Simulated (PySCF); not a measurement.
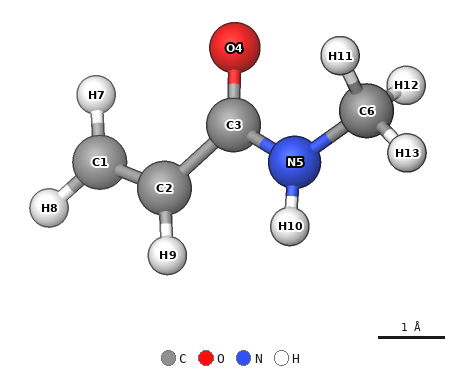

Starting structure of C₄H₇NO. A ball-and-stick model, seen at a tilt.

The start comes from MMFF94s.

The calculation used PySCF 2.14.0, density-fitted response routines, PBE0-D3(BJ)/def2-SVP geometry optimisation, gas phase.

```xyz
13

C     2.5960    0.0948    0.2957
C     1.4363   -0.3445   -0.2094
C     0.1483    0.2432    0.2403
O     0.0810    1.1362    1.0742
N    -0.9398   -0.3218   -0.3772
C    -2.2735    0.1228   -0.0656
H     2.6258    0.8855    1.0412
H     3.5412   -0.3279   -0.0263
H     1.4196   -1.1321   -0.9510
H    -0.8190   -1.0573   -1.0588
H    -2.3641    1.1870   -0.2997
H    -2.4673   -0.0332    0.9992
H    -2.9845   -0.4527   -0.6627
```

**What does the optimiser find from here?**

H12 moves most after the best rigid fit: 0.16 Å. By element the largest moves are H 0.16 Å, O 0.07 Å, C 0.04 Å, N 0.02 Å. Among the contacts that change: C2–H9 1.082 → 1.096 Å, C3–N5 1.373 → 1.360 Å, C6–H11 1.093 → 1.103 Å, C1–H8 1.084 → 1.092 Å. Among the angles between lasting bonds that change: C2–C1–H7 121.4° → 118.9°, N5–C6–H11 109.3° → 111.8°, H11–C6–H12 109.4° → 107.2°. The energy falls by 4.27 kJ/mol in 8 geometry steps. The largest force component goes from 0.55 to 0.012 eV/Å.

Step by step:

| step | E − E(0), kJ/mol | largest force component, eV/Å |
| --- | --- | --- |
| 0 | 0.00 | 0.5492 |
| 1 | -2.56 | 0.3063 |
| 2 | -2.68 | 0.3524 |
| 3 | -3.52 | 0.1438 |
| 4 | -3.83 | 0.0478 |
| 5 | -4.03 | 0.1159 |
| 6 | -4.21 | 0.0656 |
| 7 | -4.27 | 0.0136 |
| 8 | -4.27 | 0.0117 |

The structure at the end:

```xyz
13

C     2.5999    0.0809    0.3101
C     1.4607   -0.3497   -0.2318
C     0.1540    0.2113    0.2232
O     0.0618    1.0697    1.0823
N    -0.9375   -0.3154   -0.3930
C    -2.2628    0.1337   -0.0594
H     2.5576    0.8500    1.0872
H     3.5732   -0.3080    0.0025
H     1.4617   -1.1177   -1.0136
H    -0.8128   -1.0157   -1.1097
H    -2.4387    1.1712   -0.3899
H    -2.4141    0.1096    1.0305
H    -3.0032   -0.5200   -0.5384
```

After the run, drawn alike:

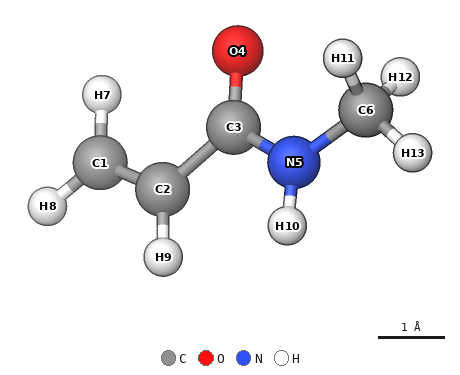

Run time: the PBE0-D3(BJ)/def2-SVP geometry optimisation behind this (13 atoms in its input) took 68 s (wall time) on one thread (processor not recorded).
